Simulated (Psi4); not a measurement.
# A ladder of methods for SnBr2F2 (SMILES [F][Sn]([F])([Br])[Br])

SnBr2F2 has 5 atoms, charge 0, and is taken as a singlet. As SMILES, `[F][Sn]([F])([Br])[Br]`. The shape was relaxed beforehand at PBE0/def2-TZVP.

```xyz
5

F     0.0607   -0.3801    1.8465
Sn    0.0749   -0.0334   -0.0123
F     1.5058   -1.0764   -0.6759
Br   -1.9987   -0.8157   -0.9844
Br    0.5584    2.3088   -0.3820
```

Each level gives the HOMO–LUMO gap (eV). The values are calculated.

```json
{"level": "PBE-D4/def2-TZVPP (density fitting, core potential)", "kind": "GGA", "program": "Psi4", "value (eV)": "3.86", "CPU time": "72 s"}
{"level": "r2SCAN-D4/def2-TZVPP (density fitting, core potential)", "kind": "meta-GGA", "program": "Psi4", "value (eV)": "4.38", "CPU time": "3.5 min"}
{"level": "B3LYP-D4/def2-TZVPP (density fitting, core potential)", "kind": "global hybrid", "program": "Psi4", "value (eV)": "5.47", "CPU time": "73 s"}
{"level": "PBE0-D4/def2-TZVPP (density fitting, core potential)", "kind": "global hybrid", "program": "Psi4", "value (eV)": "6.06", "CPU time": "65 s"}
{"level": "wB97M-V/def2-TZVPP (density fitting, core potential)", "kind": "range-separated hybrid", "program": "Psi4", "value (eV)": "10.31", "CPU time": "3.9 min"}
```

The values span 3.86 to 10.31 eV. Orbital gaps aren't excitation energies; they tend to grow with the share of exact exchange. CPU times are rough (shared hosts): they show what a rung costs within a factor of a few.

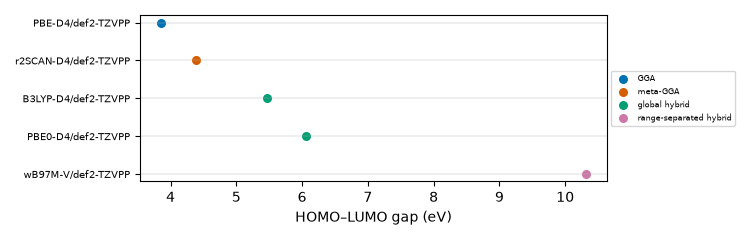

The values of the table, level by level.

Hardware used for the timed runs behind this: 2 threads of Intel Xeon at 2.5 GHz (Skylake/Cascade Lake). The machines were shared with other jobs.
